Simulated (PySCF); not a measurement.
# C$_{3}$H$_{5}$N: NMR shielding calculation

- system: C$_{3}$H$_{5}$N
- method: GIAO BP86/pcSseg-2 NMR shielding, non-relativistic, gas phase (PySCF 2.14.0)

Some settings of this run were made unusual or wrong on purpose. The geometry comes from this level: GFN2-xTB. Figures and captions count atoms from 1; the log counts them from 0 in places.

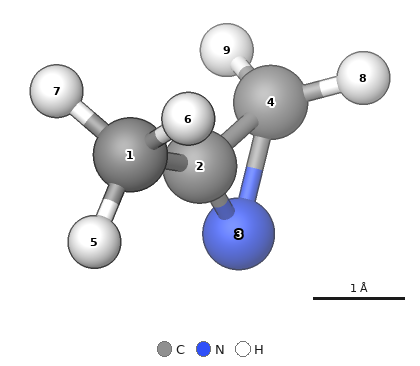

**Figure 1.** The input geometry (ball-and-stick view, seen at a tilt; atoms are numbered from 1 in the order of the input). Bond lengths as drawn: C–C 1.45 to 1.46 Å, C–H 1.08 to 1.09 Å and C–N 1.25 to 1.50 Å.

The input
```
{"job": {"kind": "nmr", "xc": "BP86", "basis": "pcSseg-2", "pop": true, "scf": {"guess": "random", "aux": "def2-universal-jfit", "max_cycle": 58}}, "charge": 0, "multiplicity": 1}
C     -1.305224    -0.044100     0.141201
C      0.113266    -0.336813    -0.007832
N      1.013646    -1.206796    -0.083758
C      1.442215     0.230268    -0.166759
H     -1.882401    -0.962936     0.224511
H     -1.456992     0.566737     1.031647
H     -1.649761     0.530055    -0.719427
H      1.966453     0.638559     0.687750
H      1.772361     0.591019    -1.132514
```

The first line tells a small driver script what to run in PySCF; the rest is the geometry in Å.

Launched with:
```bash
OMP_NUM_THREADS=1 python <driver script> task.json out
```

The program's output
```
start from random orthonormal orbitals
final grid: 71480 points
cycle   1  E = -130.1685591012  dE = -1.828e+02  |g| = 1.388e+01  |ddm| = 9.177e+02
cycle   2  E = -104.6156545123  dE =  2.555e+01  |g| = 1.117e+01  |ddm| = 1.318e+02
cycle   3  E = -143.0399155504  dE = -3.842e+01  |g| = 6.802e+00  |ddm| = 1.286e+02
cycle   4  E = -142.4109740041  dE =  6.289e-01  |g| = 8.281e+00  |ddm| = 2.142e+01
cycle   5  E = -169.3803186064  dE = -2.697e+01  |g| = 2.649e+00  |ddm| = 1.412e+01
cycle   6  E = -166.5250666681  dE =  2.855e+00  |g| = 3.724e+00  |ddm| = 9.620e+00
cycle   7  E = -171.7417100043  dE = -5.217e+00  |g| = 1.139e+00  |ddm| = 9.030e+00
cycle   8  E = -171.9293157161  dE = -1.876e-01  |g| = 7.023e-01  |ddm| = 8.921e-01
cycle   9  E = -172.0544114610  dE = -1.251e-01  |g| = 2.736e-01  |ddm| = 5.654e-01
cycle  10  E = -172.0710495965  dE = -1.664e-02  |g| = 1.293e-01  |ddm| = 3.514e-01
cycle  11  E = -172.0746085239  dE = -3.559e-03  |g| = 5.316e-02  |ddm| = 1.186e-01
cycle  12  E = -172.0751300594  dE = -5.215e-04  |g| = 2.296e-02  |ddm| = 3.325e-02
cycle  13  E = -172.0752673085  dE = -1.372e-04  |g| = 7.511e-03  |ddm| = 2.881e-02
cycle  14  E = -172.0752789871  dE = -1.168e-05  |g| = 1.206e-03  |ddm| = 5.324e-03
cycle  15  E = -172.0752793756  dE = -3.885e-07  |g| = 2.781e-04  |ddm| = 1.753e-03
cycle  16  E = -172.0752793485  dE =  2.712e-08  |g| = 3.829e-05  |ddm| = 2.440e-04
cycle  17  E = -172.0752793937  dE = -4.521e-08  |g| = 1.211e-05  |ddm| = 4.590e-05
cycle  18  E = -172.0752793937  dE = -3.445e-11  |g| = 5.002e-06  |ddm| = 1.317e-05
converged SCF energy = -172.0752793937

GIAO shielding tensors (ppm)
atom      isotropic    diamagn.    paramagn.     s11        s22        s33       span
  0 C      164.908     241.287     -76.379    146.845    165.189    182.691     35.847
  1 C        3.941     255.400    -251.459   -160.483     24.958    147.348    307.831
  2 N      -39.062     321.972    -361.034   -328.166    -66.031    277.012    605.178
  3 C      159.004     250.189     -91.185    101.624    146.371    229.018    127.395
  4 H       28.910      28.794       0.116     24.988     27.346     34.396      9.409
  5 H       29.106      29.095       0.011     25.847     26.752     34.718      8.871
  6 H       29.098      29.088       0.010     25.831     26.756     34.707      8.876
  7 H       30.641      31.465      -0.824     26.016     27.789     38.117     12.100
  8 H       30.625      31.450      -0.825     26.015     27.770     38.089     12.074
```

What the run reported

```csv
quantity,value
outcome,converged
total energy,−172.075279 hartree
HOMO,−6.19 eV
LUMO,−1.32 eV
dipole moment,2.86 D
"isotropic shielding, C",3.9 to 164.9 ppm
"isotropic shielding, N",−39.1 ppm
"isotropic shielding, H",28.9 to 30.6 ppm
hardware,"1 CPU thread, shared host"
wall time,22 s
peak memory,0.65 GiB
```

Diagnosis

Some settings of this run were drawn to be unusual or wrong. It converged; results that depend on the unusual settings are not reference values.

Hardware: one thread of Arm Neoverse V2. The machine was shared with other jobs.
